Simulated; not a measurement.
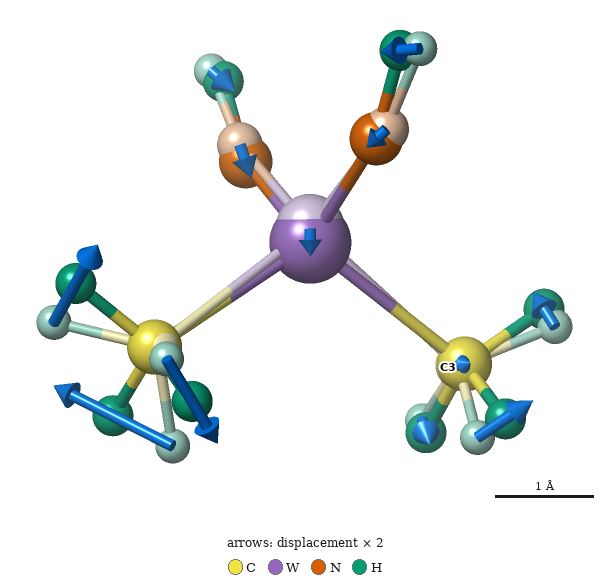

A relaxation of C$_{2}$H$_{8}$N$_{2}$W. The starting structure is drawn faded, the final one solid; blue arrows show the displacements, 2 times their true length. The two geometries are superimposed by the best rigid fit.

A ball-and-stick model, seen at a tilt.

The start comes from GFN2-xTB.

All numbers below come from an electronic-structure code, RKS PBE0-D4/def2-TZVP. Settings: force threshold 0.005 eV/Å; at most 150 steps.

Which element moves most?

Answer. Hydrogen: up to 0.76 Å, against 0.18 Å for nitrogen.

What happened in the run?

Answer. An H atom moves most after the best rigid fit: 0.76 Å. Largest moves by element: H 0.76 Å, N 0.18 Å, W 0.14 Å, C 0.09 Å. Near-neighbour distances that change, for instance: C–W 2.198 → 2.122 Å, N–W 1.784 → 1.750 Å, C–H 1.118 → 1.096 Å, H–N 1.023 → 1.008 Å. Bond angles that change, for instance: W–N–H 160.9° → 153.9°, C–W–C 107.1° → 113.8°, W–C–H 102.8° → 109.3°. Among other motions, groups turn about C–W by about 40°. After 12 geometry steps the energy has fallen by 6.71 kcal/mol. Largest force component: 1.1 eV/Å at the start, 0.0021 eV/Å at the end. Cost: 45 s on 4 threads of Arm Neoverse V2, on a shared host.
